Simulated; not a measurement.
System: FeBrO, space group P1 (No. 1), 6 atoms in the cell, a cell with substituted atoms.

```cif
data_structure
_symmetry_space_group_name_H-M 'P 1'
_symmetry_Int_Tables_number 1
_cell_length_a 3.8889
_cell_length_b 3.4275
_cell_length_c 7.9000
_cell_angle_alpha 90.408
_cell_angle_beta 90.046
_cell_angle_gamma 90.109
_cell_volume 105.30
loop_
_atom_site_label
_atom_site_type_symbol
_atom_site_fract_x
_atom_site_fract_y
_atom_site_fract_z
_atom_site_occupancy
Fe1 Fe 0.00029 0.48633 0.09117 1
Fe2 Fe 0.48577 0.02602 0.90627 1
O1 O 0.99570 0.99460 0.91366 1
O2 O 0.49479 0.48311 0.07970 1
Br1 Br 0.01177 0.99716 0.31063 1
Br2 Br 0.48635 0.51255 0.71002 1
```

DFT with r2SCAN, PAW plane waves, Ueff = 3.25 eV on Fe d, spin-polarised, 5×5×3 k mesh.

Predict the main features of the density of states.

There is a gap; over the k points computed it is 1.33 eV. By projected weight, the top eV of the valence band is Br (60 %) and O (30 %); the bottom eV of the conduction band is Fe (85 %). The two spin channels differ: the cell has a net moment of 10.0 μB, with spin up in the majority.

Gaps of Fe, Co and Ni magnets come out somewhat low on these PAW datasets. The structure was built from a prototype or by substitution, so it need not be a known phase. The cell is at 10 GPa in this functional.

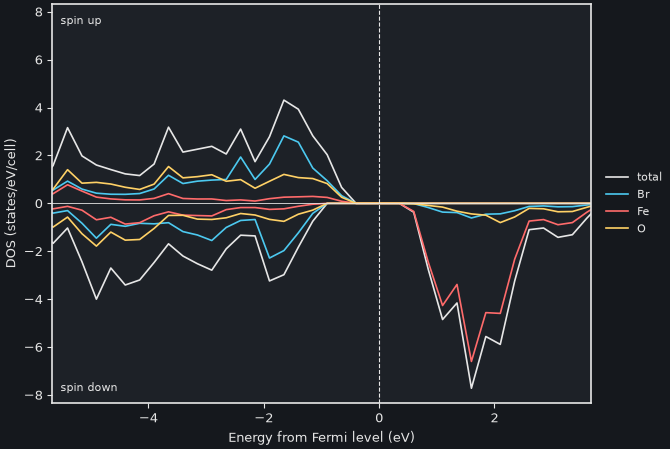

Density of states. Energies are counted from the Fermi level. The partial curves are projected on Löwdin-orthogonalised atomic shells. Spin-down states are drawn negative.

Time and hardware: the run behind this (6 atoms in its input) needed 2.5 min (wall time) on one thread (processor not recorded). The program was a development build.
